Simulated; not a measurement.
## SiHCl$_{4}$F: molecular dynamics (part 1 of 5)

SiHCl$_{4}$F, computed with RKS PBE0-D4/def2-SVP.

It belongs to a series of runs on one base structure; here: dynamics from the highest image of the converged band. Figures and captions count atoms from 1; the log counts them from 0 in places.

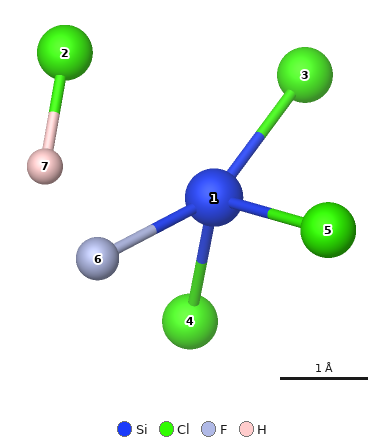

**Figure 1.** The input geometry (ball-and-stick view, seen at a tilt; atoms are numbered from 1 in the order of the input). Bond lengths as drawn: Cl–H 1.47 Å, Cl–Si 2.05 to 2.07 Å and F–Si 1.81 Å.

**The input**
```yaml
crystal:
  periodic: [false, false, false]
  atoms:
    - { symbol: Si, position_ang: [-0.28286, 1.1e-05, -0.067266] }
    - { symbol: Cl, position_ang: [0.08699, -0.000441, 2.335393] }
    - { symbol: Cl, position_ang: [1.774429, -0.000549, -0.300406] }
    - { symbol: Cl, position_ang: [-0.767642, 1.759464, -0.993635] }
    - { symbol: Cl, position_ang: [-0.768676, -1.759008, -0.993908] }
    - { symbol: F, position_ang: [-1.880818, 0.00044, 0.793404] }
    - { symbol: H, position_ang: [-1.305523, 8.2e-05, 1.879919] }
basis:
  gaussian: { orbitals: def2-SVP }
hamiltonian:
  xc: pbe0
  dispersion: d4
md:
  timestep: 0.5
  n_steps: 200
  ensemble: nve
  temperature: 100.0
  initial_velocities: maxwell_boltzmann
  seed: 11740
```

Run on 4 threads of Arm Neoverse V2, 24 GiB of memory available, shared host.

Launched with:
```bash
dft run input.yaml --threads 4 --pin off --max-ram 5120MiB --backend cpu --events-out ev --progress --plain --runs-dir out
```

**Output**
```
Engine: dft, aarch64-unknown-linux-gnu
Functional definition: PBE0
  parameter a = 0.25
  parameter kappa = 0.804
  parameter beta = 0.06672455060314922
  exchange = (1 - a)*pbe_x(kappa = kappa, mu = beta*pi^2/3) + a*exact_x
  correlation = pbe_c(beta = beta)
1055 factors; integrals over basis functions are off by at most 4.2e-4 eV
mean field evaluation 1: about -60661.3511 eV, gradient 3.0e1 eV
mean field evaluation 2: about -60659.6587 eV, gradient 4.4e1 eV
mean field evaluation 4: about -60663.0754 eV, gradient 1.2e0 eV
mean field evaluation 8: about -60663.0814 eV, gradient 1.4e-2 eV
mean field -60663.08140986 eV, -2229.3271228988 hartree, gradient 1.0e-5 eV, S^2 0.000000; 0 other end points of the search recorded, 0 dependent functions left out
the calculation of the forces begins
reference -60663.08143054 eV, -2229.3271236589 hartree; 46, 46 occupied and 63, 63 virtual orbitals, 1055 factors
md step     0: t =     0.00 fs  T =   100.0 K  F+E_penalty+E_count = -60663.35577808 eV  E_kin = 0.064630 eV  conserved = -60663.29114808 eV  (24 SCF iters)
these checks for a lower state are left out or cut short: starts, cluster_reference, orbital_swaps, neighbouring_geometries, increment
1055 factors; integrals over basis functions are off by at most 4.2e-4 eV
mean field evaluation 16: about -60663.0811 eV, gradient 2.2e-1 eV
mean field -60663.08126457 eV, -2229.3271175595 hartree, gradient 2.3e-5 eV, S^2 0.000000; 0 other end points of the search recorded, 0 dependent functions left out
the calculation of the forces begins
reference -60663.08128525 eV, -2229.3271183198 hartree; 46, 46 occupied and 63, 63 virtual orbitals, 1055 factors
md step     1: t =     0.50 fs  T =    99.9 K  F+E_penalty+E_count = -60663.35568759 eV  E_kin = 0.064540 eV  conserved = -60663.29114781 eV  (22 SCF iters)
[... from here on the SCF iterations and repeated set-up lines of each step are left out, up to the last step ...]
md step     2: t =     1.00 fs  T =    99.3 K  F+E_penalty+E_count = -60663.35534911 eV  E_kin = 0.064202 eV  conserved = -60663.29114682 eV  (22 SCF iters)
md step     3: t =     1.50 fs  T =    98.5 K  F+E_penalty+E_count = -60663.35477838 eV  E_kin = 0.063633 eV  conserved = -60663.29114509 eV  (22 SCF iters)
md step     4: t =     2.00 fs  T =    97.3 K  F+E_penalty+E_count = -60663.35400170 eV  E_kin = 0.062859 eV  conserved = -60663.29114291 eV  (22 SCF iters)
md step     5: t =     2.50 fs  T =    95.8 K  F+E_penalty+E_count = -60663.35305391 eV  E_kin = 0.061914 eV  conserved = -60663.29114030 eV  (22 SCF iters)
md step     6: t =     3.00 fs  T =    94.1 K  F+E_penalty+E_count = -60663.35197662 eV  E_kin = 0.060839 eV  conserved = -60663.29113743 eV  (22 SCF iters)
md step     7: t =     3.50 fs  T =    92.3 K  F+E_penalty+E_count = -60663.35081525 eV  E_kin = 0.059681 eV  conserved = -60663.29113413 eV  (22 SCF iters)
md step     8: t =     4.00 fs  T =    90.5 K  F+E_penalty+E_count = -60663.34961769 eV  E_kin = 0.058486 eV  conserved = -60663.29113125 eV  (22 SCF iters)
md step     9: t =     4.50 fs  T =    88.7 K  F+E_penalty+E_count = -60663.34842952 eV  E_kin = 0.057301 eV  conserved = -60663.29112857 eV  (22 SCF iters)
md step    10: t =     5.00 fs  T =    86.9 K  F+E_penalty+E_count = -60663.34729305 eV  E_kin = 0.056167 eV  conserved = -60663.29112627 eV  (22 SCF iters)
md step    11: t =     5.50 fs  T =    85.3 K  F+E_penalty+E_count = -60663.34624486 eV  E_kin = 0.055120 eV  conserved = -60663.29112442 eV  (22 SCF iters)
md step    12: t =     6.00 fs  T =    83.8 K  F+E_penalty+E_count = -60663.34531452 eV  E_kin = 0.054191 eV  conserved = -60663.29112305 eV  (22 SCF iters)
md step    13: t =     6.50 fs  T =    82.6 K  F+E_penalty+E_count = -60663.34452394 eV  E_kin = 0.053402 eV  conserved = -60663.29112216 eV  (22 SCF iters)
md step    14: t =     7.00 fs  T =    81.6 K  F+E_penalty+E_count = -60663.34388741 eV  E_kin = 0.052766 eV  conserved = -60663.29112163 eV  (22 SCF iters)
md step    15: t =     7.50 fs  T =    80.9 K  F+E_penalty+E_count = -60663.34341265 eV  E_kin = 0.052291 eV  conserved = -60663.29112152 eV  (22 SCF iters)
md step    16: t =     8.00 fs  T =    80.4 K  F+E_penalty+E_count = -60663.34310181 eV  E_kin = 0.051980 eV  conserved = -60663.29112170 eV  (23 SCF iters)
md step    17: t =     8.50 fs  T =    80.2 K  F+E_penalty+E_count = -60663.34295333 eV  E_kin = 0.051831 eV  conserved = -60663.29112196 eV  (23 SCF iters)
md step    18: t =     9.00 fs  T =    80.2 K  F+E_penalty+E_count = -60663.34296404 eV  E_kin = 0.051842 eV  conserved = -60663.29112225 eV  (22 SCF iters)
md step    19: t =     9.50 fs  T =    80.5 K  F+E_penalty+E_count = -60663.34313083 eV  E_kin = 0.052008 eV  conserved = -60663.29112248 eV  (22 SCF iters)
md step    20: t =    10.00 fs  T =    81.0 K  F+E_penalty+E_count = -60663.34345219 eV  E_kin = 0.052330 eV  conserved = -60663.29112263 eV  (22 SCF iters)
md step    21: t =    10.50 fs  T =    81.7 K  F+E_penalty+E_count = -60663.34392907 eV  E_kin = 0.052806 eV  conserved = -60663.29112263 eV  (24 SCF iters)
md step    22: t =    11.00 fs  T =    82.7 K  F+E_penalty+E_count = -60663.34456547 eV  E_kin = 0.053443 eV  conserved = -60663.29112268 eV  (22 SCF iters)
md step    23: t =    11.50 fs  T =    83.9 K  F+E_penalty+E_count = -60663.34536740 eV  E_kin = 0.054245 eV  conserved = -60663.29112263 eV  (23 SCF iters)
md step    24: t =    12.00 fs  T =    85.4 K  F+E_penalty+E_count = -60663.34634238 eV  E_kin = 0.055220 eV  conserved = -60663.29112276 eV  (24 SCF iters)
md step    25: t =    12.50 fs  T =    87.2 K  F+E_penalty+E_count = -60663.34749656 eV  E_kin = 0.056374 eV  conserved = -60663.29112257 eV  (24 SCF iters)
md step    26: t =    13.00 fs  T =    89.3 K  F+E_penalty+E_count = -60663.34883544 eV  E_kin = 0.057712 eV  conserved = -60663.29112350 eV  (23 SCF iters)
md step    27: t =    13.50 fs  T =    91.6 K  F+E_penalty+E_count = -60663.35035809 eV  E_kin = 0.059233 eV  conserved = -60663.29112504 eV  (23 SCF iters)
md step    28: t =    14.00 fs  T =    94.3 K  F+E_penalty+E_count = -60663.35205793 eV  E_kin = 0.060931 eV  conserved = -60663.29112715 eV  (23 SCF iters)
md step    29: t =    14.50 fs  T =    97.2 K  F+E_penalty+E_count = -60663.35392194 eV  E_kin = 0.062792 eV  conserved = -60663.29112971 eV  (24 SCF iters)
md step    30: t =    15.00 fs  T =   100.3 K  F+E_penalty+E_count = -60663.35593249 eV  E_kin = 0.064800 eV  conserved = -60663.29113283 eV  (24 SCF iters)
md step    31: t =    15.50 fs  T =   103.6 K  F+E_penalty+E_count = -60663.35807047 eV  E_kin = 0.066935 eV  conserved = -60663.29113584 eV  (24 SCF iters)
md step    32: t =    16.00 fs  T =   107.0 K  F+E_penalty+E_count = -60663.36032332 eV  E_kin = 0.069185 eV  conserved = -60663.29113801 eV  (24 SCF iters)
md step    33: t =    16.50 fs  T =   110.7 K  F+E_penalty+E_count = -60663.36269528 eV  E_kin = 0.071557 eV  conserved = -60663.29113843 eV  (24 SCF iters)
md step    34: t =    17.00 fs  T =   114.6 K  F+E_penalty+E_count = -60663.36522029 eV  E_kin = 0.074084 eV  conserved = -60663.29113616 eV  (24 SCF iters)
md step    35: t =    17.50 fs  T =   118.9 K  F+E_penalty+E_count = -60663.36797472 eV  E_kin = 0.076844 eV  conserved = -60663.29113075 eV  (24 SCF iters)
md step    36: t =    18.00 fs  T =   123.7 K  F+E_penalty+E_count = -60663.37108420 eV  E_kin = 0.079963 eV  conserved = -60663.29112162 eV  (24 SCF iters)
md step    37: t =    18.50 fs  T =   129.4 K  F+E_penalty+E_count = -60663.37472246 eV  E_kin = 0.083612 eV  conserved = -60663.29111027 eV  (24 SCF iters)
md step    38: t =    19.00 fs  T =   136.1 K  F+E_penalty+E_count = -60663.37909063 eV  E_kin = 0.087992 eV  conserved = -60663.29109890 eV  (24 SCF iters)
md step    39: t =    19.50 fs  T =   144.3 K  F+E_penalty+E_count = -60663.38438020 eV  E_kin = 0.093289 eV  conserved = -60663.29109083 eV  (25 SCF iters)
md step    40: t =    20.00 fs  T =   154.2 K  F+E_penalty+E_count = -60663.39072153 eV  E_kin = 0.099632 eV  conserved = -60663.29108956 eV  (25 SCF iters)
md step    41: t =    20.50 fs  T =   165.6 K  F+E_penalty+E_count = -60663.39813173 eV  E_kin = 0.107034 eV  conserved = -60663.29109749 eV  (25 SCF iters)
md step    42: t =    21.00 fs  T =   178.5 K  F+E_penalty+E_count = -60663.40648040 eV  E_kin = 0.115366 eV  conserved = -60663.29111462 eV  (25 SCF iters)
md step    43: t =    21.50 fs  T =   192.4 K  F+E_penalty+E_count = -60663.41549086 eV  E_kin = 0.124352 eV  conserved = -60663.29113849 eV  (25 SCF iters)
md step    44: t =    22.00 fs  T =   206.7 K  F+E_penalty+E_count = -60663.42478254 eV  E_kin = 0.133618 eV  conserved = -60663.29116433 eV  (26 SCF iters)
md step    45: t =    22.50 fs  T =   220.9 K  F+E_penalty+E_count = -60663.43394791 eV  E_kin = 0.142762 eV  conserved = -60663.29118617 eV  (25 SCF iters)
md step    46: t =    23.00 fs  T =   234.3 K  F+E_penalty+E_count = -60663.44264373 eV  E_kin = 0.151445 eV  conserved = -60663.29119889 eV  (25 SCF iters)
md step    47: t =    23.50 fs  T =   246.7 K  F+E_penalty+E_count = -60663.45067087 eV  E_kin = 0.159471 eV  conserved = -60663.29119939 eV  (25 SCF iters)
md step    48: t =    24.00 fs  T =   258.1 K  F+E_penalty+E_count = -60663.45802262 eV  E_kin = 0.166835 eV  conserved = -60663.29118722 eV  (25 SCF iters)
md step    49: t =    24.50 fs  T =   268.8 K  F+E_penalty+E_count = -60663.46489179 eV  E_kin = 0.173727 eV  conserved = -60663.29116452 eV  (25 SCF iters)
md step    50: t =    25.00 fs  T =   279.3 K  F+E_penalty+E_count = -60663.47163711 eV  E_kin = 0.180502 eV  conserved = -60663.29113541 eV  (24 SCF iters)
md step    51: t =    25.50 fs  T =   290.3 K  F+E_penalty+E_count = -60663.47871738 eV  E_kin = 0.187612 eV  conserved = -60663.29110531 eV  (24 SCF iters)
md step    52: t =    26.00 fs  T =   302.5 K  F+E_penalty+E_count = -60663.48660487 eV  E_kin = 0.195524 eV  conserved = -60663.29108048 eV  (24 SCF iters)
md step    53: t =    26.50 fs  T =   316.6 K  F+E_penalty+E_count = -60663.49568886 eV  E_kin = 0.204622 eV  conserved = -60663.29106689 eV  (24 SCF iters)
md step    54: t =    27.00 fs  T =   332.8 K  F+E_penalty+E_count = -60663.50618217 eV  E_kin = 0.215112 eV  conserved = -60663.29106971 eV  (24 SCF iters)
md step    55: t =    27.50 fs  T =   351.2 K  F+E_penalty+E_count = -60663.51804327 eV  E_kin = 0.226951 eV  conserved = -60663.29109213 eV  (24 SCF iters)
md step    56: t =    28.00 fs  T =   371.0 K  F+E_penalty+E_count = -60663.53093238 eV  E_kin = 0.239799 eV  conserved = -60663.29113380 eV  (24 SCF iters)
md step    57: t =    28.50 fs  T =   391.5 K  F+E_penalty+E_count = -60663.54422586 eV  E_kin = 0.253037 eV  conserved = -60663.29118906 eV  (24 SCF iters)
md step    58: t =    29.00 fs  T =   411.4 K  F+E_penalty+E_count = -60663.55711557 eV  E_kin = 0.265870 eV  conserved = -60663.29124520 eV  (24 SCF iters)
md step    59: t =    29.50 fs  T =   429.4 K  F+E_penalty+E_count = -60663.56881118 eV  E_kin = 0.277527 eV  conserved = -60663.29128375 eV  (24 SCF iters)
md step    60: t =    30.00 fs  T =   444.9 K  F+E_penalty+E_count = -60663.57882439 eV  E_kin = 0.287539 eV  conserved = -60663.29128526 eV  (24 SCF iters)
md step    61: t =    30.50 fs  T =   458.0 K  F+E_penalty+E_count = -60663.58725190 eV  E_kin = 0.296012 eV  conserved = -60663.29124025 eV  (24 SCF iters)
md step    62: t =    31.00 fs  T =   470.0 K  F+E_penalty+E_count = -60663.59490054 eV  E_kin = 0.303742 eV  conserved = -60663.29115865 eV  (24 SCF iters)
md step    63: t =    31.50 fs  T =   482.8 K  F+E_penalty+E_count = -60663.60310224 eV  E_kin = 0.312028 eV  conserved = -60663.29107446 eV  (25 SCF iters)
md step    64: t =    32.00 fs  T =   498.5 K  F+E_penalty+E_count = -60663.61318498 eV  E_kin = 0.322154 eV  conserved = -60663.29103137 eV  (24 SCF iters)
md step    65: t =    32.50 fs  T =   518.0 K  F+E_penalty+E_count = -60663.62581452 eV  E_kin = 0.334757 eV  conserved = -60663.29105705 eV  (22 SCF iters)
md step    66: t =    33.00 fs  T =   540.7 K  F+E_penalty+E_count = -60663.64058718 eV  E_kin = 0.349444 eV  conserved = -60663.29114365 eV  (22 SCF iters)
md step    67: t =    33.50 fs  T =   564.6 K  F+E_penalty+E_count = -60663.65615757 eV  E_kin = 0.364907 eV  conserved = -60663.29125088 eV  (24 SCF iters, 3 dispersion substeps)
md step    68: t =    34.00 fs  T =   587.2 K  F+E_penalty+E_count = -60663.67084871 eV  E_kin = 0.379518 eV  conserved = -60663.29133119 eV  (24 SCF iters, 3 dispersion substeps)
md step    69: t =    34.50 fs  T =   606.6 K  F+E_penalty+E_count = -60663.68338482 eV  E_kin = 0.392031 eV  conserved = -60663.29135405 eV  (24 SCF iters, 3 dispersion substeps)
md step    70: t =    35.00 fs  T =   622.1 K  F+E_penalty+E_count = -60663.69337102 eV  E_kin = 0.402054 eV  conserved = -60663.29131694 eV  (24 SCF iters, 3 dispersion substeps)
md step    71: t =    35.50 fs  T =   634.6 K  F+E_penalty+E_count = -60663.70135186 eV  E_kin = 0.410113 eV  conserved = -60663.29123906 eV  (24 SCF iters, 3 dispersion substeps)
md step    72: t =    36.00 fs  T =   645.8 K  F+E_penalty+E_count = -60663.70852374 eV  E_kin = 0.417374 eV  conserved = -60663.29114964 eV  (24 SCF iters, 3 dispersion substeps)
md step    73: t =    36.50 fs  T =   657.9 K  F+E_penalty+E_count = -60663.71627976 eV  E_kin = 0.425202 eV  conserved = -60663.29107730 eV  (24 SCF iters, 3 dispersion substeps)
md step    74: t =    37.00 fs  T =   672.6 K  F+E_penalty+E_count = -60663.72575320 eV  E_kin = 0.434709 eV  conserved = -60663.29104423 eV  (22 SCF iters, 3 dispersion substeps)
md step    75: t =    37.50 fs  T =   690.7 K  F+E_penalty+E_count = -60663.73746193 eV  E_kin = 0.446399 eV  conserved = -60663.29106264 eV  (23 SCF iters, 3 dispersion substeps)
md step    76: t =    38.00 fs  T =   711.7 K  F+E_penalty+E_count = -60663.75111535 eV  E_kin = 0.459982 eV  conserved = -60663.29113285 eV  (23 SCF iters, 3 dispersion substeps)
md step    77: t =    38.50 fs  T =   734.0 K  F+E_penalty+E_count = -60663.76562863 eV  E_kin = 0.474390 eV  conserved = -60663.29123833 eV  (23 SCF iters, 3 dispersion substeps)
md step    78: t =    39.00 fs  T =   755.1 K  F+E_penalty+E_count = -60663.77939862 eV  E_kin = 0.488053 eV  conserved = -60663.29134530 eV  (23 SCF iters, 3 dispersion substeps)
md step    79: t =    39.50 fs  T =   772.8 K  F+E_penalty+E_count = -60663.79085183 eV  E_kin = 0.499445 eV  conserved = -60663.29140705 eV  (23 SCF iters, 3 dispersion substeps)
md step    80: t =    40.00 fs  T =   785.7 K  F+E_penalty+E_count = -60663.79916741 eV  E_kin = 0.507786 eV  conserved = -60663.29138185 eV  (23 SCF iters, 3 dispersion substeps)
md step    81: t =    40.50 fs  T =   794.7 K  F+E_penalty+E_count = -60663.80488091 eV  E_kin = 0.513617 eV  conserved = -60663.29126383 eV  (24 SCF iters, 3 dispersion substeps)
md step    82: t =    41.00 fs  T =   802.8 K  F+E_penalty+E_count = -60663.80992149 eV  E_kin = 0.518818 eV  conserved = -60663.29110391 eV  (24 SCF iters, 3 dispersion substeps)
md step    83: t =    41.50 fs  T =   813.6 K  F+E_penalty+E_count = -60663.81679498 eV  E_kin = 0.525800 eV  conserved = -60663.29099470 eV  (23 SCF iters, 3 dispersion substeps)
md step    84: t =    42.00 fs  T =   829.6 K  F+E_penalty+E_count = -60663.82718614 eV  E_kin = 0.536177 eV  conserved = -60663.29100866 eV  (22 SCF iters, 3 dispersion substeps)
md step    85: t =    42.50 fs  T =   850.6 K  F+E_penalty+E_count = -60663.84087762 eV  E_kin = 0.549736 eV  conserved = -60663.29114193 eV  (26 SCF iters, 3 dispersion substeps)
md step    86: t =    43.00 fs  T =   873.4 K  F+E_penalty+E_count = -60663.85581963 eV  E_kin = 0.564505 eV  conserved = -60663.29131431 eV  (30 SCF iters, 3 dispersion substeps)
md step    87: t =    43.50 fs  T =   894.2 K  F+E_penalty+E_count = -60663.86933892 eV  E_kin = 0.577910 eV  conserved = -60663.29142901 eV  (30 SCF iters, 3 dispersion substeps)
md step    88: t =    44.00 fs  T =   910.1 K  F+E_penalty+E_count = -60663.87961427 eV  E_kin = 0.588180 eV  conserved = -60663.29143405 eV  (30 SCF iters, 3 dispersion substeps)
md step    89: t =    44.50 fs  T =   920.9 K  F+E_penalty+E_count = -60663.88649978 eV  E_kin = 0.595159 eV  conserved = -60663.29134081 eV  (30 SCF iters, 3 dispersion substeps)
md step    90: t =    45.00 fs  T =   928.7 K  F+E_penalty+E_count = -60663.89139634 eV  E_kin = 0.600196 eV  conserved = -60663.29119990 eV  (30 SCF iters, 3 dispersion substeps)
md step    91: t =    45.50 fs  T =   936.7 K  F+E_penalty+E_count = -60663.89647713 eV  E_kin = 0.605405 eV  conserved = -60663.29107202 eV  (24 SCF iters, 3 dispersion substeps)
md step    92: t =    46.00 fs  T =   948.1 K  F+E_penalty+E_count = -60663.90373600 eV  E_kin = 0.612731 eV  conserved = -60663.29100534 eV  (24 SCF iters, 3 dispersion substeps)
md step    93: t =    46.50 fs  T =   964.2 K  F+E_penalty+E_count = -60663.91421743 eV  E_kin = 0.623193 eV  conserved = -60663.29102491 eV  (24 SCF iters, 3 dispersion substeps)
md step    94: t =    47.00 fs  T =   984.8 K  F+E_penalty+E_count = -60663.92761387 eV  E_kin = 0.636486 eV  conserved = -60663.29112827 eV  (24 SCF iters, 3 dispersion substeps)
md step    95: t =    47.50 fs  T =  1007.3 K  F+E_penalty+E_count = -60663.94231939 eV  E_kin = 0.651038 eV  conserved = -60663.29128147 eV  (30 SCF iters, 3 dispersion substeps)
md step    96: t =    48.00 fs  T =  1028.3 K  F+E_penalty+E_count = -60663.95598807 eV  E_kin = 0.664567 eV  conserved = -60663.29142153 eV  (30 SCF iters, 3 dispersion substeps)
md step    97: t =    48.50 fs  T =  1044.5 K  F+E_penalty+E_count = -60663.96653942 eV  E_kin = 0.675067 eV  conserved = -60663.29147276 eV  (29 SCF iters, 3 dispersion substeps)
md step    98: t =    49.00 fs  T =  1055.1 K  F+E_penalty+E_count = -60663.97331457 eV  E_kin = 0.681927 eV  conserved = -60663.29138721 eV  (29 SCF iters, 3 dispersion substeps)
md step    99: t =    49.50 fs  T =  1062.3 K  F+E_penalty+E_count = -60663.97775520 eV  E_kin = 0.686563 eV  conserved = -60663.29119207 eV  (30 SCF iters, 3 dispersion substeps)
md step   100: t =    50.00 fs  T =  1070.6 K  F+E_penalty+E_count = -60663.98291493 eV  E_kin = 0.691914 eV  conserved = -60663.29100100 eV  (30 SCF iters, 3 dispersion substeps)
md step   101: t =    50.50 fs  T =  1084.3 K  F+E_penalty+E_count = -60663.99171613 eV  E_kin = 0.700770 eV  conserved = -60663.29094569 eV  (24 SCF iters, 3 dispersion substeps)
md step   102: t =    51.00 fs  T =  1104.6 K  F+E_penalty+E_count = -60664.00499163 eV  E_kin = 0.713922 eV  conserved = -60663.29106970 eV  (24 SCF iters, 3 dispersion substeps)
md step   103: t =    51.50 fs  T =  1128.8 K  F+E_penalty+E_count = -60664.02085410 eV  E_kin = 0.729566 eV  conserved = -60663.29128776 eV  (29 SCF iters, 3 dispersion substeps)
md step   104: t =    52.00 fs  T =  1151.9 K  F+E_penalty+E_count = -60664.03596276 eV  E_kin = 0.744505 eV  conserved = -60663.29145791 eV  (27 SCF iters, 3 dispersion substeps)
md step   105: t =    52.50 fs  T =  1170.0 K  F+E_penalty+E_count = -60664.04765455 eV  E_kin = 0.756166 eV  conserved = -60663.29148855 eV  (30 SCF iters, 3 dispersion substeps)
md step   106: t =    53.00 fs  T =  1182.1 K  F+E_penalty+E_count = -60664.05537743 eV  E_kin = 0.763995 eV  conserved = -60663.29138218 eV  (30 SCF iters, 3 dispersion substeps)
md step   107: t =    53.50 fs  T =  1190.6 K  F+E_penalty+E_count = -60664.06071350 eV  E_kin = 0.769506 eV  conserved = -60663.29120765 eV  (29 SCF iters, 3 dispersion substeps)
md step   108: t =    54.00 fs  T =  1199.6 K  F+E_penalty+E_count = -60664.06634481 eV  E_kin = 0.775294 eV  conserved = -60663.29105061 eV  (29 SCF iters, 3 dispersion substeps)
md step   109: t =    54.50 fs  T =  1212.7 K  F+E_penalty+E_count = -60664.07472421 eV  E_kin = 0.783740 eV  conserved = -60663.29098460 eV  (24 SCF iters, 3 dispersion substeps)
md step   110: t =    55.00 fs  T =  1231.6 K  F+E_penalty+E_count = -60664.08699223 eV  E_kin = 0.795969 eV  conserved = -60663.29102306 eV  (23 SCF iters, 3 dispersion substeps)
md step   111: t =    55.50 fs  T =  1255.4 K  F+E_penalty+E_count = -60664.10254753 eV  E_kin = 0.811385 eV  conserved = -60663.29116237 eV  (30 SCF iters, 3 dispersion substeps)
```

Run time: the PBE0-D4/def2-SVP dynamics run behind this (7 atoms in its input) took 4.9 min of wall time on 4 threads of Arm Neoverse V2. The machine was shared with other jobs. The program was a development build.
